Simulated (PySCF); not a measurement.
```xyz
11
charge 0, multiplicity 1
Si   -1.6657    1.4618    0.7702
C     0.3711    0.1346   -0.5634
C     0.4675   -1.3451   -0.2650
H    -0.7166    0.4336   -0.5912
H    -0.6517    2.5971    0.7199
H    -0.9278    0.7652    1.9059
H     0.9202    0.7443    0.1510
H     0.7087    0.3958   -1.5686
H     1.5054   -1.6792   -0.3308
H    -0.1187   -1.9365   -0.9703
H     0.1093   -1.5677    0.7416
```

Work out the structure from the coordinates.

The species is C2H8Si. Judged by distances it falls into 2 fragments: SiH2, C2H6. This geometry has C1 symmetry. Coordination: 1 Si bent; 2 C tetrahedral.

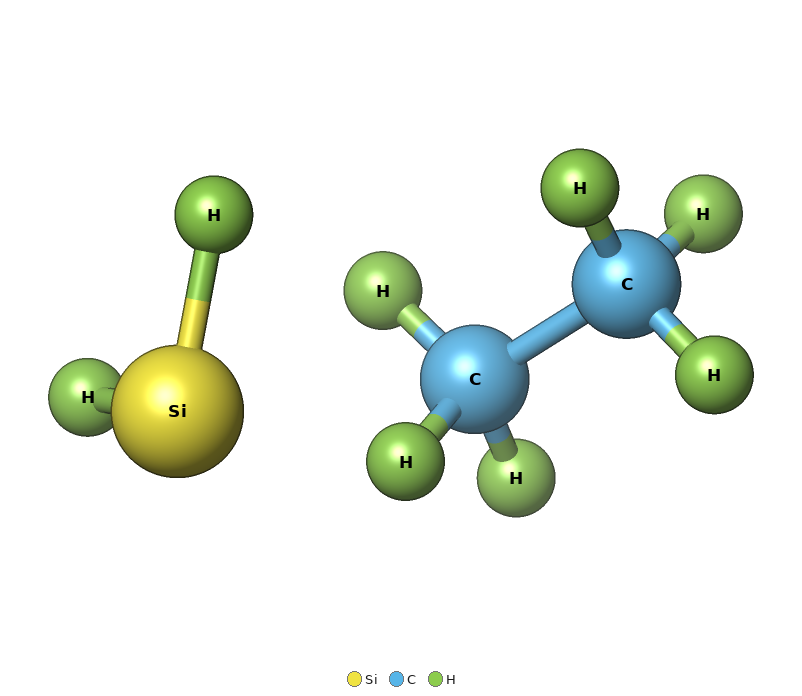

Source: calculation with PySCF.

Cost: the BHLYP-D4/def2-TZVPP run behind this (11 atoms in its input) took 11 s of wall time on 4 threads of Arm Neoverse V2. The host was shared, so the time is rough.
